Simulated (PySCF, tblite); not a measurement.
# C6H13AsBN: geometry, infrared bands and NMR shifts

What infrared bands and NMR shifts should C6H13AsBN (`B1N[C@@H](C2CCC2)C[AsH]1`) show?

The runs use tblite 0.8.0 and PySCF 2.14.0, with density-fitted response routines of our own; the level of theory stands in each step. All values are computed, except where a source is named. Atoms count from 0, in the outputs and in this text.

### Step 1. The starting structure

22 atoms, charge 0, multiplicity 1; geometry from: force field or distance geometry start.

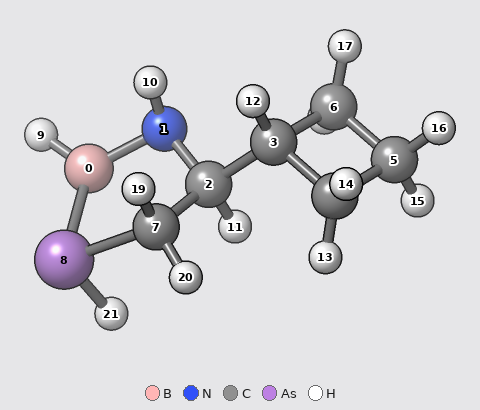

As it starts; boron pink, nitrogen blue, carbon grey, arsenic purple, hydrogen white, atoms numbered; sticks join atoms by distance.

### Step 2. Relaxing the molecule with GFN2-xTB

Job settings and geometry (Å):

```
{"job": {"kind": "relax", "xc": "GFN2-xTB", "basis": "xTB"}, "charge": 0, "multiplicity": 1}
B      2.843500     1.011800     0.155100
N      1.338700     1.314700     0.151700
C      0.665300     0.021600    -0.034400
C     -0.806800     0.264100    -0.493300
C     -1.697900    -0.984700    -0.379500
C     -2.563800    -0.282900     0.651100
C     -1.668900     0.953500     0.565400
C      1.426300    -0.827200    -1.060700
As     3.343200    -0.768200    -0.636000
H      3.617400     1.892300     0.223700
H      1.166900     1.922000    -0.670100
H      0.646700    -0.524900     0.936000
H     -0.890600     0.753700    -1.468600
H     -1.185300    -1.882500     0.025200
H     -2.253600    -1.172600    -1.328600
H     -2.513200    -0.773900     1.661700
H     -3.591400    -0.085700     0.295600
H     -2.209500     1.827600     0.160500
H     -1.144100     1.158400     1.533700
H      1.281700    -0.424500    -2.083600
H      1.067500    -1.879000    -1.035400
H      3.117500    -1.494300     0.729000
```

Launch:

```
> OMP_NUM_THREADS=1 python probes_run.py task.json out
```

One launch serves the whole session: the jobs run in the order shown.

What it wrote:

```text
step      E/eV     max force
  0    -706.58278    3.182
  1    -706.89952    1.951
  2    -707.07677    1.539
  3    -707.15938    0.981
  4    -707.28381    0.842
  5    -707.35635    0.806
  6    -707.44437    0.730
  7    -707.49477    0.748
  8    -707.53502    0.558
  9    -707.56728    0.603
 10    -707.59748    0.673
 11    -707.63635    0.630
 12    -707.66999    0.430
 13    -707.68370    0.336
 14    -707.69919    0.269
 15    -707.71293    0.381
 16    -707.72752    0.376
 17    -707.73861    0.469
 18    -707.75003    0.471
 19    -707.76257    0.303
 20    -707.77664    0.256
 21    -707.78091    0.241
 22    -707.78823    0.209
 23    -707.79239    0.202
 24    -707.79634    0.172
 25    -707.79859    0.122
 26    -707.80053    0.109
 27    -707.80231    0.116
 28    -707.80388    0.116
 29    -707.80524    0.108
 30    -707.80678    0.108
 31    -707.80872    0.105
 32    -707.81083    0.104
 33    -707.81262    0.124
 34    -707.81409    0.121
 35    -707.81564    0.111
 36    -707.81755    0.106
 37    -707.81970    0.115
 38    -707.82174    0.088
 39    -707.82345    0.087
 40    -707.82489    0.092
 41    -707.82627    0.084
 42    -707.82759    0.075
 43    -707.82881    0.078
 44    -707.82992    0.086
 45    -707.83087    0.075
 46    -707.83166    0.076
 47    -707.83237    0.057
 48    -707.83311    0.056
 49    -707.83384    0.061
 50    -707.83443    0.056
 51    -707.83487    0.053
 52    -707.83528    0.041
 53    -707.83577    0.045
 54    -707.83631    0.054
 55    -707.83685    0.053
 56    -707.83738    0.052
 57    -707.83795    0.052
 58    -707.83859    0.053
 59    -707.83924    0.070
 60    -707.83981    0.057
 61    -707.84024    0.049
 62    -707.84055    0.049
 63    -707.84075    0.026
 64    -707.84088    0.022
 65    -707.84097    0.021
 66    -707.84106    0.017
 67    -707.84112    0.016
 68    -707.84117    0.015
 69    -707.84122    0.017
 70    -707.84129    0.019
 71    -707.84137    0.018
 72    -707.84145    0.018
 73    -707.84152    0.018
 74    -707.84162    0.022
 75    -707.84175    0.026
 76    -707.84191    0.033
 77    -707.84208    0.035
 78    -707.84224    0.028
 79    -707.84241    0.026
 80    -707.84256    0.024
 81    -707.84267    0.021
 82    -707.84275    0.021
 83    -707.84282    0.020
 84    -707.84292    0.022
 85    -707.84304    0.026
 86    -707.84317    0.027
 87    -707.84327    0.026
 88    -707.84338    0.026
 89    -707.84349    0.024
 90    -707.84359    0.023
 91    -707.84367    0.022
 92    -707.84372    0.018
 93    -707.84376    0.019
 94    -707.84380    0.015
 95    -707.84387    0.019
 96    -707.84393    0.018
 97    -707.84401    0.020
 98    -707.84409    0.027
 99    -707.84421    0.026
100    -707.84438    0.033
101    -707.84459    0.041
102    -707.84486    0.048
103    -707.84525    0.046
104    -707.84573    0.046
105    -707.84621    0.043
106    -707.84668    0.045
107    -707.84682    0.075
108    -707.84751    0.067
109    -707.84787    0.063
110    -707.84842    0.061
111    -707.84883    0.047
112    -707.84929    0.041
113    -707.84957    0.033
114    -707.84973    0.032
115    -707.84991    0.027
116    -707.85008    0.021
117    -707.85021    0.019
118    -707.85031    0.019
119    -707.85041    0.019
120    -707.85051    0.019
121    -707.85059    0.020
122    -707.85066    0.021
123    -707.85074    0.021
124    -707.85081    0.022
125    -707.85089    0.018
126    -707.85097    0.016
127    -707.85103    0.015
128    -707.85110    0.018
129    -707.85118    0.024
130    -707.85129    0.026
131    -707.85141    0.028
132    -707.85156    0.030
133    -707.85173    0.035
134    -707.85191    0.031
135    -707.85212    0.031
136    -707.85234    0.030
137    -707.85261    0.033
138    -707.85294    0.035
139    -707.85330    0.036
140    -707.85359    0.033
141    -707.85376    0.025
142    -707.85386    0.028
143    -707.85396    0.025
144    -707.85406    0.020
145    -707.85415    0.020
146    -707.85423    0.017
147    -707.85428    0.014
148    -707.85432    0.011
149    -707.85435    0.010
```

Step by step: (not every step is listed)

| step | energy from step 0 (eV) | largest force (eV/Å) |
| --- | --- | --- |
| 0 | 0.0000 | 3.1825 |
| 1 | -0.3167 | 1.9513 |
| 2 | -0.4940 | 1.5394 |
| 3 | -0.5766 | 0.9813 |
| 4 | -0.7010 | 0.8422 |
| 5 | -0.7736 | 0.8062 |
| 6 | -0.8616 | 0.7303 |
| 7 | -0.9120 | 0.7475 |
| 8 | -0.9522 | 0.5576 |
| 21 | -1.1981 | 0.2408 |
| 34 | -1.2313 | 0.1213 |
| 47 | -1.2496 | 0.0573 |
| 60 | -1.2570 | 0.0572 |
| 73 | -1.2587 | 0.0185 |
| 86 | -1.2604 | 0.0269 |
| 99 | -1.2614 | 0.0263 |
| 112 | -1.2665 | 0.0412 |
| 125 | -1.2681 | 0.0185 |
| 138 | -1.2702 | 0.0347 |
| 144 | -1.2713 | 0.0197 |
| 145 | -1.2714 | 0.0203 |
| 146 | -1.2715 | 0.0166 |
| 147 | -1.2715 | 0.0145 |
| 148 | -1.2715 | 0.0111 |
| 149 | -1.2716 | 0.0099 |

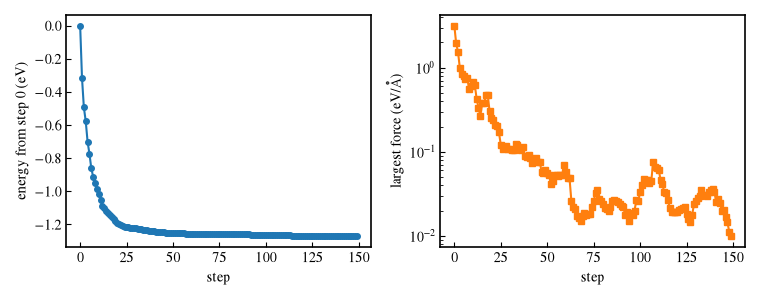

Energy and force, step by step.

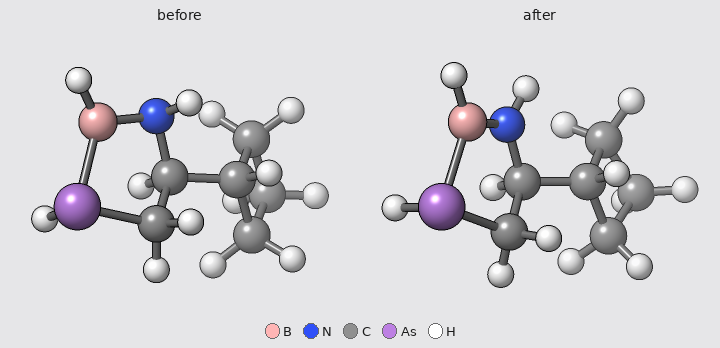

Before and after, at one scale.

Close pairs (by a distance rule), those that changed most:

| bond | before (Å) | after (Å) | change (Å) |
| --- | --- | --- | --- |
| B0–N1 | 1.535 | 1.374 | -0.161 |
| As8–H21 | 1.562 | 1.523 | -0.039 |
| C5–H15 | 1.125 | 1.088 | -0.037 |
| C2–C3 | 1.561 | 1.525 | -0.036 |
| C7–As8 | 1.964 | 1.997 | +0.032 |
| C6–H18 | 1.120 | 1.090 | -0.031 |
| C4–H14 | 1.116 | 1.088 | -0.028 |
| N1–H10 | 1.036 | 1.010 | -0.026 |

The end geometry stands in the next job.

### Step 3. Harmonic vibrations with GFN2-xTB

Job settings and geometry (Å):

```
{"job": {"kind": "ir", "xc": "GFN2-xTB", "basis": "xTB"}, "charge": 0, "multiplicity": 1}
B      2.802266     1.176497    -0.260030
N      1.473865     1.138402     0.089767
C      0.708093    -0.097562     0.005100
C     -0.733202     0.195349    -0.396158
C     -1.714992    -0.990255    -0.369345
C     -2.712517    -0.129898     0.420506
C     -1.614923     0.922167     0.639089
C      1.407407    -1.022486    -0.988266
As     3.368821    -0.650266    -0.951143
H      3.419636     2.165094    -0.137357
H      0.951410     1.908074     0.483196
H      0.706224    -0.572554     1.001514
H     -0.733707     0.707613    -1.362074
H     -1.332860    -1.830628     0.207264
H     -2.054855    -1.354330    -1.336327
H     -3.123255    -0.581938     1.320729
H     -3.531675     0.237555    -0.193873
H     -1.884481     1.950230     0.403363
H     -1.194746     0.888546     1.643916
H      1.058515    -0.797448    -2.001800
H      1.170732    -2.068075    -0.786421
H      3.553833    -1.174701     0.466814
```

What it wrote:

```text
mode    cm-1     km/mol
  1      53.1      1.15
  2      71.0      0.36
  3      92.2      0.34
  4     132.6      0.18
  5     231.6      2.37
  6     251.6      1.82
  7     361.5      0.80
  8     391.2      2.29
  9     415.0      1.06
 10     508.3      8.23
 11     547.8      4.83
 12     588.6     42.19
 13     636.7      6.89
 14     680.9      7.33
 15     687.2     69.60
 16     708.4      5.53
 17     774.0     78.11
 18     805.8     13.65
 19     818.4      0.57
 20     836.8     17.83
 21     893.6     16.40
 22     943.5     11.21
 23     990.0     17.95
 24     997.3      1.61
 25    1037.2      0.83
 26    1041.6      1.49
 27    1080.1      8.77
 28    1082.8     12.34
 29    1120.2     42.35
 30    1131.0      1.02
 31    1166.0      2.51
 32    1185.7      1.54
 33    1192.6      3.56
 34    1215.4      2.19
 35    1240.5      1.07
 36    1244.8     24.40
 37    1252.7      5.83
 38    1258.2     12.05
 39    1264.3      0.33
 40    1280.8     17.45
 41    1301.4      7.94
 42    1352.0      2.29
 43    1436.5     84.06
 44    1461.2      6.83
 45    1475.1      0.18
 46    1477.5      0.10
 47    1495.8      0.18
 48    1772.8    861.84
 49    2612.1    225.91
 50    2818.5     67.46
 51    2918.1     52.49
 52    2947.3     42.31
 53    2967.0     37.50
 54    2988.6     22.02
 55    2999.9      0.87
 56    3004.1     39.47
 57    3015.5     66.34
 58    3017.3     78.09
 59    3022.2     76.49
 60    3421.8      8.90
```

Which atoms move in the most intense modes:

| cm⁻¹ | km/mol | atoms |
| --- | --- | --- |
| 687 | 69.6 | H21 45 %, H10 42 % |
| 774 | 78.1 | H9 47 %, B0 22 %, H10 15 %, H21 12 % |
| 1436 | 84.1 | N1 46 %, B0 30 % |
| 1773 | 861.8 | H21 99 % |
| 2612 | 225.9 | H9 92 % |
| 2818 | 67.5 | H11 93 % |
| 3017 | 78.1 | H13 49 %, H15 27 %, H14 10 % |
| 3022 | 76.5 | H16 66 %, H14 18 % |

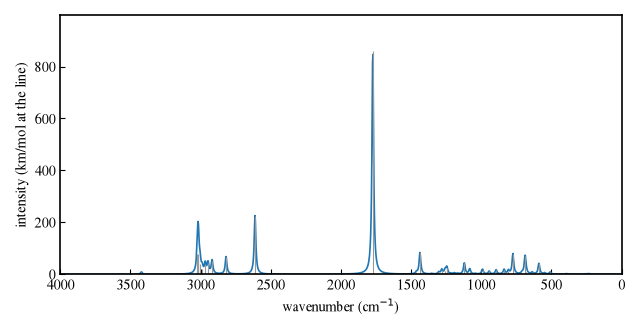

The infrared spectrum from these modes, unscaled. Lines are broadened to a width of 14 cm⁻¹ (Lorentzian).

### Step 4. Shielding tensors: PBE0/pcSseg-1

Same as in step 3 but for these lines:

```diff
@@ -1,2 +1,2 @@
-{"job": {"kind": "ir", "xc": "GFN2-xTB", "basis": "xTB"}, "charge": 0, "multiplicity": 1}
+{"job": {"kind": "nmr", "xc": "PBE0", "basis": "pcSseg-1"}, "charge": 0, "multiplicity": 1}
 B      2.802266     1.176497    -0.260030
```

Level: GIAO PBE0/pcSseg-1 NMR shielding, non-relativistic, gas phase.

What it wrote:

```text
coarse grid: 80848 points
cycle   1  E = -2550.9606253983  dE =  3.428e-01  |g| = 7.832e-01  |ddm| = 4.317e+00
cycle   2  E = -2550.9518216303  dE =  8.804e-03  |g| = 6.676e-01  |ddm| = 8.863e-01
cycle   3  E = -2551.0184842900  dE = -6.666e-02  |g| = 1.527e-01  |ddm| = 6.125e-01
cycle   4  E = -2551.0237486392  dE = -5.264e-03  |g| = 4.911e-02  |ddm| = 1.938e-01
cycle   5  E = -2551.0243019510  dE = -5.533e-04  |g| = 1.295e-02  |ddm| = 5.141e-02
cycle   6  E = -2551.0243412036  dE = -3.925e-05  |g| = 2.110e-03  |ddm| = 1.242e-02
cycle   7  E = -2551.0243419938  dE = -7.902e-07  |g| = 9.378e-04  |ddm| = 2.723e-03
final grid: 172360 points
cycle   8  E = -2551.0244223623  dE =  6.707e-08  |g| = 1.318e-03  |ddm| = 3.790e-03
cycle   9  E = -2551.0244218806  dE =  4.817e-07  |g| = 1.963e-03  |ddm| = 3.152e-03
cycle  10  E = -2551.0244227840  dE = -9.034e-07  |g| = 1.099e-04  |ddm| = 1.782e-03
cycle  11  E = -2551.0244227870  dE = -3.035e-09  |g| = 1.594e-05  |ddm| = 1.157e-04
cycle  12  E = -2551.0244227871  dE = -4.820e-11  |g| = 8.429e-06  |ddm| = 2.761e-05
converged SCF energy = -2551.0244227871

GIAO shielding tensors (ppm)
atom      isotropic    diamagn.    paramagn.     s11        s22        s33       span
  0 B       54.123     195.083    -140.961     16.408     37.002    108.958     92.550
  1 N       97.440     321.239    -223.799    -12.835    135.136    170.019    182.854
  2 C      109.372     245.044    -135.672     80.724    106.919    140.473     59.750
  3 C      143.407     247.801    -104.395    129.289    140.463    160.467     31.178
  4 C      162.063     249.116     -87.053    149.632    153.732    182.825     33.194
  5 C      170.106     253.135     -83.029    160.452    167.661    182.205     21.752
  6 C      159.752     249.359     -89.607    146.871    150.682    181.702     34.832
  7 C      159.835     248.265     -88.430    138.662    158.121    182.721     44.059
  8 As    1667.886    2878.068   -1210.183   1479.299   1655.644   1868.714    389.415
  9 H       25.973      29.426      -3.452     25.051     25.311     27.559      2.508
 10 H       26.157      33.065      -6.908     19.602     27.382     31.487     11.885
 11 H       28.131      33.111      -4.980     26.030     26.458     31.904      5.874
 12 H       29.617      33.598      -3.981     26.688     30.763     31.400      4.711
 13 H       29.886      31.964      -2.079     25.842     30.376     33.439      7.597
 14 H       29.548      30.888      -1.340     25.347     27.915     35.382     10.035
 15 H       29.778      29.594       0.184     25.932     26.557     36.846     10.914
 16 H       29.626      30.020      -0.394     26.416     26.768     35.695      9.279
 17 H       29.452      30.947      -1.495     25.476     27.440     35.440      9.965
 18 H       29.825      31.834      -2.008     26.296     29.499     33.682      7.386
 19 H       30.977      31.370      -0.393     23.662     31.653     37.615     13.953
 20 H       29.672      30.943      -1.270     23.509     29.972     35.535     12.026
 21 H       28.902      29.753      -0.851     22.004     25.078     39.624     17.619
```

Wall time 49 s (1 thread of Arm Neoverse V2, shared host); peak memory 1.1 GiB.

The references, computed at this level on geometries of the same kind, shield at (ppm): ¹H TMS 31.72, ¹³C TMS 186.9, ¹⁵N NH3 267.7, ¹¹B BF3·OEt2 100.1, ⁷⁵As AsH3 1989. Their shielding less the atom's gives the shift. The references are single molecules in the gas phase, so shifts against H2O, NH3, PH3, H3PO4 or CFCl3 are not on the usual liquid scales and can be off by tens of ppm. Shifts against hydride references such as AlH4− lie on their own scale.

| atoms | environment | σ (ppm) | δ (ppm) |
| --- | --- | --- | --- |
| C2 | sp3 CH bonded to N | 109.4 | 77.6 |
| C3 | sp3 CH in a ring | 143.4 | 43.5 |
| C6 | sp3 CH2 in a ring | 159.8 | 27.2 |
| C7 | sp3 CH2 bonded to As | 159.8 | 27.1 |
| C4 | sp3 CH2 in a ring | 162.1 | 24.9 |
| C5 | sp3 CH2 in a ring | 170.1 | 16.8 |
| H9 | hydrogen on a boron bonded to As, N, in a 5-membered ring | 25.97 | 5.74 |
| H10 | hydrogen on a nitrogen bonded to C, B, in a 5-membered ring | 26.16 | 5.56 |
| H11 | hydrogen on an sp3 CH bonded to N | 28.13 | 3.59 |
| H21 | hydrogen on an arsenic bonded to C, B, in a 5-membered ring | 28.90 | 2.81 |
| H17 | hydrogen on an sp3 CH2 in a ring | 29.45 | 2.27 |
| H14 | hydrogen on an sp3 CH2 in a ring | 29.55 | 2.17 |
| H12 | hydrogen on an sp3 CH in a ring | 29.62 | 2.10 |
| H16 | hydrogen on an sp3 CH2 in a ring | 29.63 | 2.09 |
| H20 | hydrogen on an sp3 CH2 bonded to As | 29.67 | 2.04 |
| H15 | hydrogen on an sp3 CH2 in a ring | 29.78 | 1.94 |
| H18 | hydrogen on an sp3 CH2 in a ring | 29.83 | 1.89 |
| H13 | hydrogen on an sp3 CH2 in a ring | 29.89 | 1.83 |
| H19 | hydrogen on an sp3 CH2 bonded to As | 30.98 | 0.74 |
| B0 | boron bonded to As, N, H, in a 5-membered ring | 54.1 | 45.9 |
| N1 | nitrogen bonded to C, B, H, in a 5-membered ring | 97.4 | 170.3 |
| As8 | arsenic bonded to C, B, H, in a 5-membered ring | 1668 | 321 |

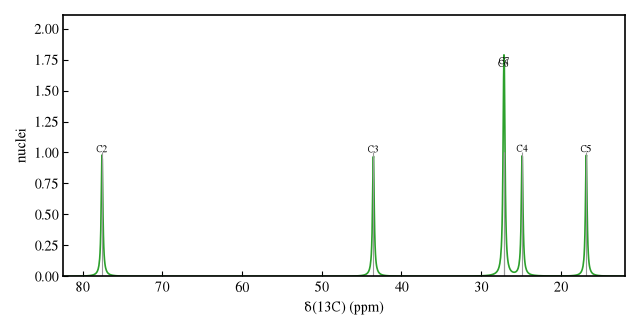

¹³C lines at the computed shifts, without couplings. Lines are broadened to a width of 0.24 ppm (Lorentzian).

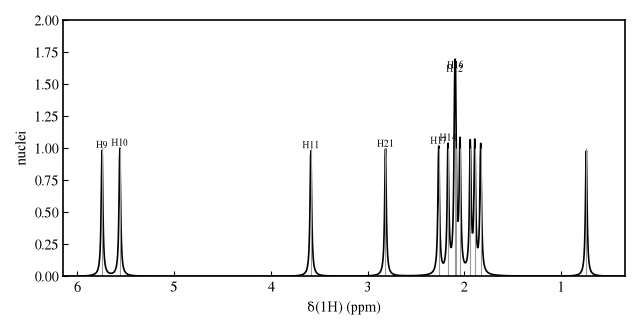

¹H lines at the computed shifts, without couplings. Lines are broadened to a width of 0.02 ppm (Lorentzian).

The run also stored atomic charges by several schemes (e):

| atoms | Mulliken | IAO | Hirshfeld | ESP fit |
| --- | --- | --- | --- | --- |
| B0 | 0.27 | -0.08 | 0.06 | 0.47 |
| N1 | -0.46 | -0.35 | -0.16 | -0.70 |
| C2 | 0.03 | 0.00 | 0.02 | 0.00 |
| C3 | -0.34 | -0.11 | -0.03 | 0.35 |
| C4 | -0.13 | -0.27 | -0.07 | -0.24 |
| C5 | -0.22 | -0.26 | -0.07 | 0.01 |
| C6 | -0.15 | -0.28 | -0.08 | -0.28 |
| C7 | -0.30 | -0.43 | -0.12 | 0.07 |
| As8 | -0.18 | 0.20 | 0.06 | -0.34 |

IAO charges:

B0 -0.08; N1 -0.35; C2 0.00; C3 -0.11; C4 -0.27; C5 -0.26; C6 -0.28; C7 -0.43; As8 0.20; H9 0.01; H10 0.27; H11 0.12; H12 0.13; H13 0.13; H14 0.14; H15 0.14; H16 0.14; H17 0.13; H18 0.13; H19 0.14; H20 0.15; H21 -0.04

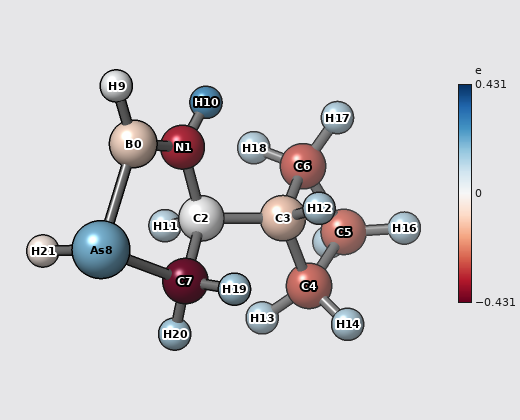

IAO charges, as colours on the atoms.

Mayer bond orders: B0–N1 1.38, N1–C2 0.92, C2–C3 0.96, C3–C4 1.00, C4–C5 1.05, C5–C6 1.05, C2–C7 1.00, C7–As8 1.02, As8–B0 0.92, C6–C3 1.00.

Ring of atoms B0, N1, C2, C7, As8: NICS(0) -4.4, NICS(1) -3.9, NICS(1)zz -1.6 ppm (means of both faces).

Ring of atoms C3, C4, C5, C6: NICS(0) 0.7, NICS(1) -0.1, NICS(1)zz 5.4 ppm (means of both faces).

### Step 5. What came out

```
                                   quantity                                                                             value
  strongest single infrared mode (GFN2-xTB)                                                             1773 cm⁻¹, 862 km/mol
               zero-point energy (GFN2-xTB)                                                                    114.0 kcal/mol
     ¹³C shifts against TMS (PBE0/pcSseg-1)                                            77.6, 43.5, 27.2, 27.1, 24.9, 16.8 ppm
      ¹H shifts against TMS (PBE0/pcSseg-1)  5.74, 5.56, 3.59, 2.81, 2.27, 2.17, 2.10, 2.09, 2.04, 1.94, 1.89, 1.83, 0.74 ppm
¹¹B shifts against BF3·OEt2 (PBE0/pcSseg-1)                                                                          45.9 ppm
     ¹⁵N shifts against NH3 (PBE0/pcSseg-1)                                                                         170.3 ppm
   ⁷⁵As shifts against AsH3 (PBE0/pcSseg-1)                                                                           321 ppm
```

Relaxing lowered the energy by 1.272 eV in 149 steps; the close pair that moved most is B0–N1, from 1.535 to 1.374 Å. No mode is imaginary among the 60: a minimum at this level. The strongest single mode, at 1773 cm⁻¹, moves mainly H21. GFN2-xTB is a fitted tight-binding method: band positions and strengths are rough. Its intensities can rank the bands wrongly. The most deshielded carbon is C2 (sp3 CH bonded to N), at 77.6 ppm: pulled downfield by the heteroatom. At PBE0/pcSseg-1: The widest tensor belongs to As8: span 389 ppm, with a paramagnetic part of -1210 ppm. Spin-orbit coupling is left out, which matters for shieldings and couplings at and beside the heavy atoms.
